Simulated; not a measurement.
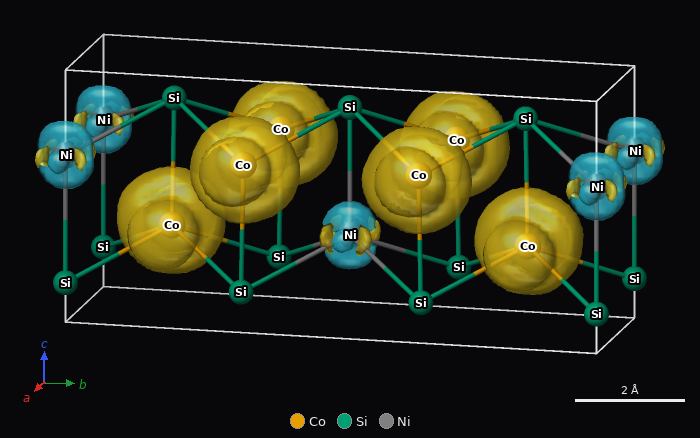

Figure. Co₂Si₃Ni. Isosurfaces of the magnetisation density (up minus down) at +0.008 (yellow) and −0.008 e/Å³ (cyan), seen slightly off an axis. Sticks mark near contacts.

Space group Pmmn; a structure generated by program, which may or may not match a known phase; the program warned that this state isn't the lowest known; spin-polarised.

All numbers below come from DFT PBE, scalar-relativistic, plane waves, PAW.

The density is the valence pseudo-density of a PAW calculation; it isn't the true density close to the nuclei.

Describe the spin distribution.

Answer. The largest spin moments sit on Co: +0.4 μB (×4) in one cell of 12 atoms: parallel main moments (a ferromagnetic arrangement) in this solution. The cell of the calculation (12 atoms) carries 1.6 μB of net spin moment.

The run behind this (12 atoms in its input, 3 SCF iterations) took 2.6 min on 4 threads of Arm Neoverse V2, with a peak memory of 2.2 GiB. The host was shared, and the program was a development build.
